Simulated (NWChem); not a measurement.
Run report: SiH2Br (charge −1), property calculation

SiH2Br, charge −1, set up with ACM/pcseg-1, UKS (NWChem 7.3.0).

The geometry comes from this level: GFN2-xTB.

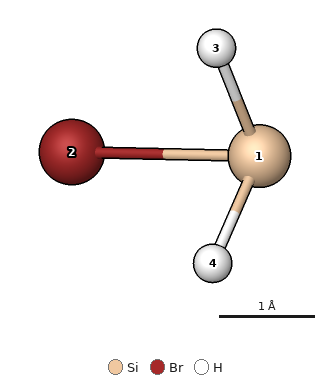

Figure 1. The input geometry (ball-and-stick view, seen at a tilt; atoms are numbered from 1 in the order of the input).

**The input**
```
echo
start brh2si
title "BrH2Si properties"
memory stack 880 mb heap 220 mb global 1100 mb
charge -1
geometry noautosym nocenter
  zmatrix
    Si
    Br 1 2.425008
    H 1 1.496426 2 94.30886
    H 1 1.496311 3 98.39704 2 -95.03691
  end
end
basis_set spherical bse
  * library pcseg-1
end
dft
  xc acm
  odft
  grid medium
  convergence energy 1e-05
  direct
  iterations 75
  mulliken
  print low
end
property
  mulliken
  efieldgrad
  dipole
end
task dft property
```

Run as:
```bash
nwchem brh2si.nw > brh2si.out
```

**Output**
```
============================== echo of input deck ==============================
echo
start brh2si
title "BrH2Si properties"
memory stack 880 mb heap 220 mb global 1100 mb
charge -1
geometry noautosym nocenter
  zmatrix
    Si
    Br 1 2.425008
    H 1 1.496426 2 94.30886
    H 1 1.496311 3 98.39704 2 -95.03691
  end
end
basis_set spherical bse
  * library pcseg-1
end
dft
  xc acm
  odft
  grid medium
  convergence energy 1e-05
  direct
  iterations 75
  mulliken
  print low
end
property
  mulliken
  efieldgrad
  dipole
end
task dft property
================================================================================

             Northwest Computational Chemistry Package (NWChem) 7.3.0
             --------------------------------------------------------

           Job information
           ---------------

    nwchem branch   = 7.3.0
    use scalapack   = T
    input           = brh2si.nw
    prefix          = brh2si.
    data base       = ./brh2si.db
    status          = startup
    nproc           =        1

           Memory information
           ------------------

    heap     =     28835840 doubles =      220.0 Mbytes
    stack    =    115343357 doubles =      880.0 Mbytes
    global   =    144179200 doubles =     1100.0 Mbytes (distinct from heap & stack)
    total    =    288358397 doubles =     2200.0 Mbytes
    verify   = yes
    hardfail = no

           Directory information
           ---------------------

  0 permanent = .
  0 scratch   = .

                                NWChem Input Module
                                -------------------

                                 BrH2Si properties
                                 -----------------

 Scaling coordinates for geometry "geometry" by  1.889725989
 (inverse scale =  0.529177249)

                             Geometry "geometry" -> ""
                             -------------------------

 Output coordinates in angstroms (scale by  1.889725989 to convert to a.u.)

  No.       Tag          Charge          X              Y              Z
 ---- ---------------- ---------- -------------- -------------- --------------
    1 Si                  14.0000     0.00000000     0.00000000     0.00000000
    2 Br                  35.0000     0.00000000     0.00000000     2.42500800
    3 H                    1.0000     1.49219639     0.00000000    -0.11243087
    4 H                    1.0000    -0.22765613    -1.47455407    -0.11317943

      Atomic Mass
      -----------

      Si                27.976930
      Br                79.916500
      H                  1.007825

 Effective nuclear repulsion energy (a.u.)     129.6442381830

            Nuclear Dipole moment (a.u.)
            ----------------------------
        X                 Y               Z
 ---------------- ---------------- ----------------
     2.3896345885    -2.7865031509   159.9646807734

                                Z-matrix (user)
                                --------

 Units are Angstrom for bonds and degrees for angles

      Type          Name      I     J     K     L     M      Value
      ----------- --------  ----- ----- ----- ----- ----- ----------
    1 Stretch                  2     1                       2.42501
    2 Stretch                  3     1                       1.49643
    3 Bend                     3     1     2                94.30886
    4 Stretch                  4     1                       1.49631
    5 Bend                     4     1     3                98.39704
    6 Torsion                  4     1     3     2         -95.03691

            XYZ format geometry
            -------------------
     4
 geometry
 Si                    0.00000000     0.00000000     0.00000000
 Br                    0.00000000     0.00000000     2.42500800
 H                     1.49219639     0.00000000    -0.11243087
 H                    -0.22765613    -1.47455407    -0.11317943

 ==============================================================================
                                internuclear distances
 ------------------------------------------------------------------------------
       center one      |      center two      | atomic units |  angstroms
 ------------------------------------------------------------------------------
    2 Br               |   1 Si               |     4.58260  |     2.42501
    3 H                |   1 Si               |     2.82784  |     1.49643
    4 H                |   1 Si               |     2.82762  |     1.49631
 ------------------------------------------------------------------------------
                         number of included internuclear distances:          3
 ==============================================================================

 ==============================================================================
                                 internuclear angles
 ------------------------------------------------------------------------------
        center 1       |       center 2       |       center 3       |  degrees
 ------------------------------------------------------------------------------
    2 Br               |   1 Si               |   3 H                |    94.31
    2 Br               |   1 Si               |   4 H                |    94.34
    3 H                |   1 Si               |   4 H                |    98.40
 ------------------------------------------------------------------------------
                            number of included internuclear angles:          3
 ==============================================================================

 ------------------------------------------------------------------------
 input_parse: unknown directive basis_set                                                                                                                                                                                                                                                                         0
 ------------------------------------------------------------------------
 ------------------------------------------------------------------------
  current input line :
    14: basis_set spherical bse
 ------------------------------------------------------------------------
 ------------------------------------------------------------------------
 There is an error in the input file
 ------------------------------------------------------------------------

0:input_parse: unknown directive basis_set:Received an Error in Communication
  Errorcode: -1
```

**What the run reported**

- outcome: refused by the program
- hardware: 1 thread of AMD EPYC (Zen 5), 16 GiB of memory available, shared host

**Diagnosis**

Some settings of this run were drawn to be unusual or wrong (keyword set to basis_set (from basis)). The program refused the input: “input_parse: unknown directive basis_set”

Cost: the NWChem run behind this (4 atoms in its input) lasted 0.5 s of wall time on one thread of AMD EPYC 9R45 (Zen 5). The machine was shared with other jobs, which can slow a run.
